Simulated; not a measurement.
# Geometry relaxation of Ir (part 1 of 2)

- system: Ir (P4/mmm, 1 atom in the cell)
- method: DFT PBE, scalar-relativistic, plane waves, PAW, no spin polarisation

The structure was made by a generator, so it may or may not be a known phase. Figures and captions count atoms from 1; the log counts them from 0 in places.

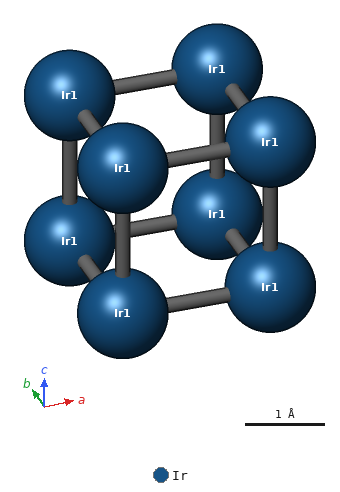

Fig. 1: The starting structure (ball-and-stick view of the cell of the calculation, seen at an oblique angle; atoms are numbered from 1 in the order of the input).

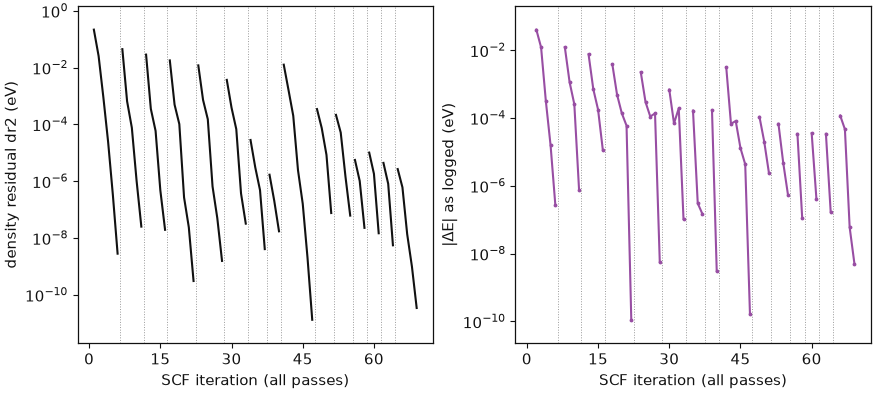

Fig. 2: Convergence of the self-consistent field: density residual dr2 and size of the energy change against the SCF iteration. The dotted lines part the SCF passes of the relaxation: geometry steps, rejected trials and re-solves on a re-selected basis. The 15 passes take 3 to 7 iterations each, 69 in all.

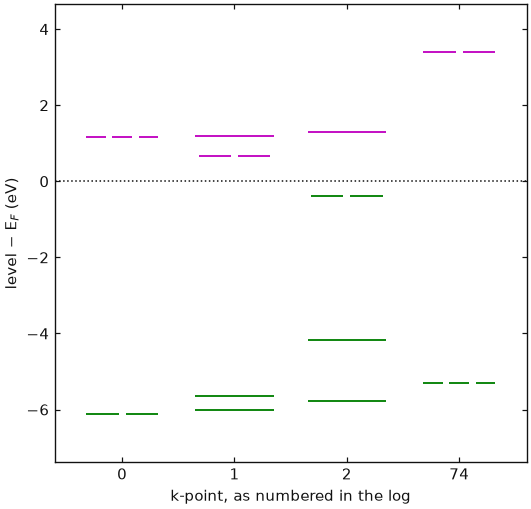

Fig. 3: Kohn–Sham levels near the Fermi level (dotted) at the few k-points that the log prints; levels within 0.02 eV of each other stand side by side. The system is metallic on the full mesh.

The input that produced these results follows, with the program's output.

The input:
```yaml
crystal:
  lattice:
    - [2.00596775, 0.0, 0.0]
    - [0.0, 2.00596775, 0.0]
    - [0.0, 0.0, 2.13475576]
  atoms:
    - { symbol: Ir, position: [0.0, 0.0, 0.0] }
basis:
  ecutwfc: 420
kpoints:
  mp_grid: { grid: [8, 8, 8] }
hamiltonian:
  xc: pbe
scf:
  occupations: { method: gaussian, width: 0.1 }
  lower_state_search: "off"
output:
  forces: true
  stress: true
  eigenvalues: true
relax:
  adjacent_minimum: "off"
  f_tol: 0.04
  max_steps: 70
  cell: { stress_tol: 0.4 }
```

Run as:
```bash
dft run input.yaml --threads 1 --pin off --max-ram 2560MiB --backend cpu --events-out ev --progress --plain --runs-dir out
```

The program's output:
```
Engine: dft, aarch64-unknown-linux-gnu
Pseudopotentials: kind: paw
Pseudopotential: Ir, paw, valence charge 17, recommended cutoff 420 eV (normal), Ir.paw
Functional definition: PBE
  parameter kappa = 0.804
  parameter beta = 0.06672455060314922
  exchange = pbe_x(kappa = kappa, mu = beta*pi^2/3)
  correlation = pbe_c(beta = beta)
Crystal: 1 atoms, lattice volume = 8.590 Å³
Basis set: ecut = 420 eV, 171 PW (Γ), exchange–correlation on 30×30×30 points (8 copies of the dense FFT grid, shifted against one another)
Bands: 13, of which v1, the nominal top of the filled ones, is band 9 counted from 1 (8 counted from 0)
Symmetry: 16 space group operations
Space group: P4/mmm (ITA 123), of the structure as read, at distance tolerance 2.0e-5 Å
k-points: 75 of 512
Non-local potential: Ir, projectors of the file, l = 0: 3, l = 1: 2, l = 2: 2, l = 3: 1
PAW form: soft (Blöchl's): semilocal exchange-correlation on the pseudo side does not see the compensation charge
PAW one-centre angular grid: Ir, 590 points (default); XC on 64 Gauss nodes
Initial density: superposition of atomic densities (neutral atoms: chi_scale 0, normalization atom), corrected by the library's trained network
Initial wavefunctions: pseudopotential atomic-orbital guess
Functional: x = pbe(κ = 0.804, μ = 0.2195149727645171), c = pbe(β = 0.06672455060314922)
SCF iter   1: F=—  HF=-11922.496778 eV  |F-HF|=—  |Δ(HF+E_count)|=         —  Δρ=7.20e-2  dr2=2.16e-1  ethr=1.77e-3  ⟨swp⟩=5.1  Hψ=5692  notcnv=0
preconditioner: auto → none  [insulator: Δε(μ)=0.134 eV  Ē_g=22.021 eV  σ=0.100 eV  W_gap=0.65  n_scr=2 (ndim 8)  ℏωp=38.0 eV  f_vac=0.000  D(μ)=0.31/eV (n_scr^D=0)  ε∞_Penn≈4.0]
SCF iter   2: F=—  HF=-11922.456484 eV  |F-HF|=—  |Δ(HF+E_count)|=   4.03e-2  Δρ=3.09e-2  dr2=2.54e-2  ethr=1.27e-3  ⟨swp⟩=2.0  Hψ=1878  notcnv=0  defer=40
SCF iter   3: F=—  HF=-11922.444362 eV  |F-HF|=—  |Δ(HF+E_count)|=   1.21e-2  Δρ=5.63e-3  dr2=8.96e-4  ethr=1.50e-4  ⟨swp⟩=1.9  Hψ=1189  notcnv=0  defer=40
SCF iter   4: F=—  HF=-11922.444044 eV  |F-HF|=—  |Δ(HF+E_count)|=   3.18e-4  Δρ=7.98e-4  dr2=2.43e-5  ethr=5.27e-6  ⟨swp⟩=2.5  Hψ=1484  notcnv=0  defer=40
SCF iter   5: F=—  HF=-11922.444060 eV  |F-HF|=—  |Δ(HF+E_count)|=   1.55e-5  Δρ=1.19e-4  dr2=3.31e-7  ethr=1.43e-7  ⟨swp⟩=2.6  Hψ=1424  notcnv=0  defer=40
SCF iter   6: F=-11922.444060 eV  HF=-11922.444060 eV  |F-HF|=1.08e-9  |Δ(HF+E_count)|=   2.72e-7  Δρ=8.46e-6  dr2=2.79e-9  ethr=5.88e-10  ⟨swp⟩=7.6  Hψ=4798  notcnv=0
SCF 1 converged in 6 iterations: F = -11922.444060 eV  dr2 = 2.79e-9
  greatest PAW one-centre occupation: 1.024 electrons in one spin orbital (limit 2), on the Ir atom at site 0 (counted from 0), in its partial waves of l = 1
relax step   1: F+E_penalty+E_count = -11922.44406020 eV  Δ(F+E_penalty+E_count) = +0.000e0 eV  max|allowed force component| = 0.000e0 eV/Å  Δτ_max = 0.0000 Å  P = +855.738 GPa  Ω = 8.590 Å³  (6 SCF iters, dr2 threshold 1.00e-7 eV, accepted)
Crystal: 1 atoms, lattice volume = 9.751 Å³
Basis set: ecut = 420 eV, 187 PW (Γ), exchange–correlation on 30×30×30 points (8 copies of the dense FFT grid, shifted against one another)
Initial density: handed on by an earlier stage of this run
Initial wavefunctions: those handed on with the density
iter 1 solved again at ethr=2.60e-4 eV; its pass at ethr=3.10e-3 eV (dr2=4.42e-2 eV) is discarded
SCF iter   1: F=—  HF=-11927.447074 eV  |F-HF|=—  |Δ(HF+E_count)|=         —  Δρ=2.21e-2  dr2=4.44e-2  ethr=2.60e-4  ⟨swp⟩=1.0  Hψ=6778  notcnv=0
preconditioner: auto → none  [insulator: Δε(μ)=0.156 eV  Ē_g=19.823 eV  σ=0.100 eV  W_gap=0.71  n_scr=6 (ndim 8)  ℏωp=35.7 eV  f_vac=0.000  D(μ)=0.39/eV (n_scr^D=0)  ε∞_Penn≈4.2]
SCF iter   2: F=—  HF=-11927.434788 eV  |F-HF|=—  |Δ(HF+E_count)|=   1.23e-2  Δρ=4.17e-3  dr2=6.47e-4  ethr=2.60e-4  ⟨swp⟩=2.3  Hψ=1708  notcnv=0
SCF iter   3: F=—  HF=-11927.435937 eV  |F-HF|=—  |Δ(HF+E_count)|=   1.15e-3  Δρ=1.56e-3  dr2=7.59e-5  ethr=3.81e-6  ⟨swp⟩=1.8  Hψ=1263  notcnv=0
SCF iter   4: F=—  HF=-11927.436190 eV  |F-HF|=—  |Δ(HF+E_count)|=   2.54e-4  Δρ=1.59e-4  dr2=1.03e-6  ethr=4.46e-7  ⟨swp⟩=2.3  Hψ=1414  notcnv=0
SCF iter   5: F=-11927.436190 eV  HF=-11927.436190 eV  |F-HF|=2.76e-9  |Δ(HF+E_count)|=   7.61e-7  Δρ=3.14e-5  dr2=2.50e-8  ethr=5.88e-10  ⟨swp⟩=6.5  Hψ=4762  notcnv=0
SCF 2 converged in 5 iterations: F = -11927.436190 eV  dr2 = 2.50e-8
  greatest PAW one-centre occupation: 1.013 electrons in one spin orbital (limit 2), on the Ir atom at site 0 (counted from 0), in its partial waves of l = 1
relax step   2: F+E_penalty+E_count = -11927.43618953 eV  Δ(F+E_penalty+E_count) = -4.992e0 eV  max|allowed force component| = 0.000e0 eV/Å  Δτ_max = 0.0000 Å  P = +515.236 GPa  Ω = 9.751 Å³  energy of the carried Pulay correction = -2.542e-3 eV  (5 SCF iters, dr2 threshold 1.00e-7 eV, accepted)
Crystal: 1 atoms, lattice volume = 11.098 Å³
Basis set: ecut = 420 eV, 219 PW (Γ), exchange–correlation on 30×30×30 points (8 copies of the dense FFT grid, shifted against one another)
iter 1 solved again at ethr=1.68e-4 eV; its pass at ethr=3.10e-3 eV (dr2=2.86e-2 eV) is discarded
SCF iter   1: F=—  HF=-11930.774767 eV  |F-HF|=—  |Δ(HF+E_count)|=         —  Δρ=1.61e-2  dr2=2.85e-2  ethr=1.68e-4  ⟨swp⟩=1.0  Hψ=6744  notcnv=0
preconditioner: auto → none  [metal: Δε(μ)=0.034 eV  Ē_g=17.902 eV  σ=0.100 eV  W_gap=0.19  n_scr=6 (ndim 8)  ℏωp=33.4 eV  f_vac=0.000  D(μ)=0.70/eV (n_scr^D=6)]
SCF iter   2: F=—  HF=-11930.767232 eV  |F-HF|=—  |Δ(HF+E_count)|=   7.54e-3  Δρ=2.78e-3  dr2=3.51e-4  ethr=1.68e-4  ⟨swp⟩=2.3  Hψ=1708  notcnv=0
SCF iter   3: F=—  HF=-11930.767937 eV  |F-HF|=—  |Δ(HF+E_count)|=   7.05e-4  Δρ=1.14e-3  dr2=5.88e-5  ethr=2.06e-6  ⟨swp⟩=1.3  Hψ=1118  notcnv=0
SCF iter   4: F=—  HF=-11930.768114 eV  |F-HF|=—  |Δ(HF+E_count)|=   1.77e-4  Δρ=1.14e-4  dr2=4.77e-7  ethr=3.46e-7  ⟨swp⟩=2.4  Hψ=1347  notcnv=0
SCF iter   5: F=-11930.768125 eV  HF=-11930.768125 eV  |F-HF|=3.12e-9  |Δ(HF+E_count)|=   1.16e-5  Δρ=2.27e-5  dr2=1.93e-8  ethr=5.88e-10  ⟨swp⟩=5.4  Hψ=4320  notcnv=0
SCF 3 converged in 5 iterations: F = -11930.768125 eV  dr2 = 1.93e-8
  greatest PAW one-centre occupation: 1.006 electrons in one spin orbital (limit 2), on the Ir atom at site 0 (counted from 0), in its partial waves of l = 1
relax step   3: F+E_penalty+E_count = -11930.76812511 eV  Δ(F+E_penalty+E_count) = -3.332e0 eV  max|allowed force component| = 0.000e0 eV/Å  Δτ_max = 0.0000 Å  P = +290.401 GPa  Ω = 11.098 Å³  energy of the carried Pulay correction = -5.091e-3 eV  (5 SCF iters, dr2 threshold 1.00e-7 eV, accepted)
Crystal: 1 atoms, lattice volume = 12.601 Å³
Basis set: ecut = 420 eV, 251 PW (Γ), exchange–correlation on 30×30×30 points (8 copies of the dense FFT grid, shifted against one another)
iter 1 solved again at ethr=1.05e-4 eV; its pass at ethr=3.10e-3 eV (dr2=1.79e-2 eV) is discarded
SCF iter   1: F=—  HF=-11932.761984 eV  |F-HF|=—  |Δ(HF+E_count)|=         —  Δρ=1.20e-2  dr2=1.78e-2  ethr=1.05e-4  ⟨swp⟩=1.0  Hψ=6751  notcnv=0
preconditioner: auto → none  [metal: Δε(μ)=0.039 eV  Ē_g=16.177 eV  σ=0.100 eV  W_gap=0.21  n_scr=6 (ndim 8)  ℏωp=31.4 eV  f_vac=0.000  D(μ)=0.73/eV (n_scr^D=6)]
SCF iter   2: F=—  HF=-11932.758091 eV  |F-HF|=—  |Δ(HF+E_count)|=   3.89e-3  Δρ=3.33e-3  dr2=4.94e-4  ethr=1.05e-4  ⟨swp⟩=2.4  Hψ=1507  notcnv=0
SCF iter   3: F=—  HF=-11932.758580 eV  |F-HF|=—  |Δ(HF+E_count)|=   4.89e-4  Δρ=1.42e-3  dr2=1.02e-4  ethr=2.91e-6  ⟨swp⟩=1.1  Hψ=981  notcnv=0
SCF iter   4: F=—  HF=-11932.758718 eV  |F-HF|=—  |Δ(HF+E_count)|=   1.38e-4  Δρ=8.06e-5  dr2=2.67e-7  ethr=5.97e-7  ⟨swp⟩=1.2  Hψ=1091  notcnv=0
SCF iter   5: F=—  HF=-11932.758778 eV  |F-HF|=—  |Δ(HF+E_count)|=   5.93e-5  Δρ=2.58e-5  dr2=2.37e-8  ethr=5.88e-10  ⟨swp⟩=5.1  Hψ=4196  notcnv=0
SCF iter   6: F=-11932.758778 eV  HF=-11932.758778 eV  |F-HF|=1.27e-10  |Δ(HF+E_count)|=  1.11e-10  Δρ=2.11e-6  dr2=3.04e-10  ethr=1.40e-10  ⟨swp⟩=2.2  Hψ=2959  notcnv=0
SCF 4 converged in 6 iterations: F = -11932.758778 eV  dr2 = 3.04e-10
  greatest PAW one-centre occupation: 1.003 electrons in one spin orbital (limit 2), on the Ir atom at site 0 (counted from 0), in its partial waves of l = 1
relax step   4: F+E_penalty+E_count = -11932.75877768 eV  Δ(F+E_penalty+E_count) = -1.991e0 eV  max|allowed force component| = 0.000e0 eV/Å  Δτ_max = 0.0000 Å  P = +143.593 GPa  Ω = 12.601 Å³  energy of the carried Pulay correction = -7.565e-3 eV  (6 SCF iters, dr2 threshold 1.00e-7 eV, accepted)
Crystal: 1 atoms, lattice volume = 14.285 Å³
Basis set: ecut = 420 eV, 265 PW (Γ), exchange–correlation on 30×30×30 points (8 copies of the dense FFT grid, shifted against one another)
iter 1 solved again at ethr=7.05e-5 eV; its pass at ethr=3.10e-3 eV (dr2=1.20e-2 eV) is discarded
SCF iter   1: F=—  HF=-11933.704881 eV  |F-HF|=—  |Δ(HF+E_count)|=         —  Δρ=1.07e-2  dr2=1.19e-2  ethr=7.05e-5  ⟨swp⟩=1.0  Hψ=6736  notcnv=0
preconditioner: auto → none  [metal: Δε(μ)=0.036 eV  Ē_g=14.612 eV  σ=0.100 eV  W_gap=0.20  n_scr=6 (ndim 8)  ℏωp=29.5 eV  f_vac=0.000  D(μ)=0.91/eV (n_scr^D=6)]
SCF iter   2: F=—  HF=-11933.702648 eV  |F-HF|=—  |Δ(HF+E_count)|=   2.23e-3  Δρ=4.14e-3  dr2=7.24e-4  ethr=7.00e-5  ⟨swp⟩=2.7  Hψ=1494  notcnv=0
SCF iter   3: F=—  HF=-11933.702944 eV  |F-HF|=—  |Δ(HF+E_count)|=   2.95e-4  Δρ=1.86e-3  dr2=1.51e-4  ethr=4.26e-6  ⟨swp⟩=1.0  Hψ=975  notcnv=0
SCF iter   4: F=—  HF=-11933.703054 eV  |F-HF|=—  |Δ(HF+E_count)|=   1.10e-4  Δρ=8.77e-5  dr2=6.49e-7  ethr=8.87e-7  ⟨swp⟩=1.0  Hψ=975  notcnv=0
SCF iter   5: F=—  HF=-11933.703190 eV  |F-HF|=—  |Δ(HF+E_count)|=   1.36e-4  Δρ=3.51e-5  dr2=5.00e-8  ethr=5.88e-10  ⟨swp⟩=5.2  Hψ=4274  notcnv=0
SCF iter   6: F=-11933.703190 eV  HF=-11933.703190 eV  |F-HF|=1.98e-10  |Δ(HF+E_count)|=   5.73e-9  Δρ=4.65e-6  dr2=1.55e-9  ethr=2.94e-10  ⟨swp⟩=2.1  Hψ=2886  notcnv=0
SCF 5 converged in 6 iterations: F = -11933.703190 eV  dr2 = 1.55e-9
  greatest PAW one-centre occupation: 1.002 electrons in one spin orbital (limit 2), on the Ir atom at site 0 (counted from 0), in its partial waves of l = 1
relax step   5: F+E_penalty+E_count = -11933.70319030 eV  Δ(F+E_penalty+E_count) = -9.444e-1 eV  max|allowed force component| = 0.000e0 eV/Å  Δτ_max = 0.0000 Å  P = +43.520 GPa  Ω = 14.285 Å³  energy of the carried Pulay correction = -9.950e-3 eV  (6 SCF iters, dr2 threshold 1.00e-7 eV, accepted)
Crystal: 1 atoms, lattice volume = 15.403 Å³
Basis set: ecut = 420 eV, 297 PW (Γ), exchange–correlation on 30×30×30 points (8 copies of the dense FFT grid, shifted against one another)
iter 1 solved again at ethr=2.19e-5 eV; its pass at ethr=3.10e-3 eV (dr2=3.72e-3 eV) is discarded
SCF iter   1: F=—  HF=-11933.834768 eV  |F-HF|=—  |Δ(HF+E_count)|=         —  Δρ=7.10e-3  dr2=3.67e-3  ethr=2.19e-5  ⟨swp⟩=1.0  Hψ=6592  notcnv=0
preconditioner: auto → none  [insulator: Δε(μ)=0.135 eV  Ē_g=13.742 eV  σ=0.100 eV  W_gap=0.53  n_scr=6 (ndim 8)  ℏωp=28.4 eV  f_vac=0.000  D(μ)=1.05/eV (n_scr^D=6)  ε∞_Penn≈5.3]
SCF iter   2: F=—  HF=-11933.834081 eV  |F-HF|=—  |Δ(HF+E_count)|=   6.87e-4  Δρ=3.08e-3  dr2=3.85e-4  ethr=2.16e-5  ⟨swp⟩=2.7  Hψ=1554  notcnv=0
SCF iter   3: F=—  HF=-11933.834150 eV  |F-HF|=—  |Δ(HF+E_count)|=   6.90e-5  Δρ=1.30e-3  dr2=6.77e-5  ethr=2.26e-6  ⟨swp⟩=1.0  Hψ=978  notcnv=0
SCF iter   4: F=—  HF=-11933.834343 eV  |F-HF|=—  |Δ(HF+E_count)|=   1.93e-4  Δρ=6.83e-5  dr2=3.68e-7  ethr=3.98e-7  ⟨swp⟩=1.3  Hψ=1075  notcnv=0
SCF iter   5: F=-11933.834343 eV  HF=-11933.834343 eV  |F-HF|=3.73e-9  |Δ(HF+E_count)|=   1.04e-7  Δρ=2.18e-5  dr2=3.18e-8  ethr=5.88e-10  ⟨swp⟩=5.0  Hψ=4205  notcnv=0
SCF 6 converged in 5 iterations: F = -11933.834343 eV  dr2 = 3.18e-8
relax step   6: F+E_penalty+E_count = -11933.83434277 eV  Δ(F+E_penalty+E_count) = -1.312e-1 eV  max|allowed force component| = 0.000e0 eV/Å  Δτ_max = 0.0000 Å  P = -4.027 GPa  Ω = 15.403 Å³  energy of the carried Pulay correction = -1.136e-2 eV  (5 SCF iters, dr2 threshold 1.00e-7 eV, accepted)
Crystal: 1 atoms, lattice volume = 15.300 Å³
Basis set: ecut = 420 eV, 289 PW (Γ), exchange–correlation on 30×30×30 points (8 copies of the dense FFT grid, shifted against one another)
iter 1 solved again at ethr=2.05e-7 eV; its pass at ethr=3.10e-3 eV (dr2=3.49e-5 eV) is discarded
SCF iter   1: F=—  HF=-11933.835716 eV  |F-HF|=—  |Δ(HF+E_count)|=         —  Δρ=6.52e-4  dr2=2.81e-5  ethr=2.05e-7  ⟨swp⟩=2.0  Hψ=6100  notcnv=0
preconditioner: auto → none  [insulator: Δε(μ)=0.135 eV  Ē_g=13.821 eV  σ=0.100 eV  W_gap=0.52  n_scr=6 (ndim 8)  ℏωp=28.5 eV  f_vac=0.000  D(μ)=1.05/eV (n_scr^D=6)  ε∞_Penn≈5.2]
SCF iter   2: F=—  HF=-11933.835881 eV  |F-HF|=—  |Δ(HF+E_count)|=   1.65e-4  Δρ=2.82e-4  dr2=3.04e-6  ethr=1.65e-7  ⟨swp⟩=2.7  Hψ=1550  notcnv=0
SCF iter   3: F=—  HF=-11933.835881 eV  |F-HF|=—  |Δ(HF+E_count)|=   3.03e-7  Δρ=1.13e-4  dr2=4.81e-7  ethr=1.79e-8  ⟨swp⟩=1.1  Hψ=987  notcnv=0
SCF iter   4: F=-11933.835881 eV  HF=-11933.835881 eV  |F-HF|=4.11e-10  |Δ(HF+E_count)|=   1.45e-7  Δρ=7.68e-6  dr2=4.04e-9  ethr=5.88e-10  ⟨swp⟩=4.1  Hψ=2936  notcnv=0
SCF 7 converged in 4 iterations: F = -11933.835881 eV  dr2 = 4.04e-9
relax step   7: F+E_penalty+E_count = -11933.83588143 eV  Δ(F+E_penalty+E_count) = -1.539e-3 eV  max|allowed force component| = 0.000e0 eV/Å  Δτ_max = 0.0000 Å  P = -0.133 GPa  Ω = 15.300 Å³  energy of the carried Pulay correction = -1.124e-2 eV  (4 SCF iters, dr2 threshold 1.00e-7 eV, accepted)
Crystal: 1 atoms, lattice volume = 15.294 Å³
iter 1 solved again at ethr=1.57e-8 eV; its pass at ethr=3.10e-3 eV (dr2=2.68e-6 eV) is discarded
SCF iter   1: F=—  HF=-11933.835809 eV  |F-HF|=—  |Δ(HF+E_count)|=         —  Δρ=1.54e-4  dr2=1.68e-6  ethr=1.57e-8  ⟨swp⟩=3.1  Hψ=6376  notcnv=0
preconditioner: auto → none  [insulator: Δε(μ)=0.126 eV  Ē_g=13.825 eV  σ=0.100 eV  W_gap=0.52  n_scr=6 (ndim 8)  ℏωp=28.5 eV  f_vac=0.000  D(μ)=1.07/eV (n_scr^D=6)  ε∞_Penn≈5.2]
SCF iter   2: F=—  HF=-11933.835981 eV  |F-HF|=—  |Δ(HF+E_count)|=   1.72e-4  Δρ=7.04e-5  dr2=2.02e-7  ethr=9.86e-9  ⟨swp⟩=2.1  Hψ=1254  notcnv=0
SCF iter   3: F=-11933.835981 eV  HF=-11933.835981 eV  |F-HF|=4.30e-9  |Δ(HF+E_count)|=   3.04e-9  Δρ=1.67e-5  dr2=1.71e-8  ethr=5.88e-10  ⟨swp⟩=4.9  Hψ=3821  notcnv=0
SCF 8 converged in 3 iterations: F = -11933.835981 eV  dr2 = 1.71e-8
relax step   8: F+E_penalty+E_count = -11933.83598101 eV  Δ(F+E_penalty+E_count) = -9.958e-5 eV  max|allowed force component| = 0.000e0 eV/Å  Δτ_max = 0.0000 Å  P = -0.003 GPa  Ω = 15.294 Å³  energy of the carried Pulay correction = -1.124e-2 eV  (3 SCF iters, dr2 threshold 1.00e-7 eV, accepted)
Basis set: ecut = 420 eV, 289 PW (Γ), exchange–correlation on 36×36×36 points (8 copies of the dense FFT grid, shifted against one another)
Initial wavefunctions: pseudopotential atomic-orbital guess (no wavefunctions were taken with the density)
iter 1 solved again at ethr=7.34e-5 eV; its pass at ethr=3.10e-3 eV (dr2=1.25e-2 eV) is discarded
```

The PBE cell relaxation behind this took 11 s of wall time on one thread of Arm Neoverse V2, with a peak memory of 0.27 GiB. The host was shared, and the program was a development build.
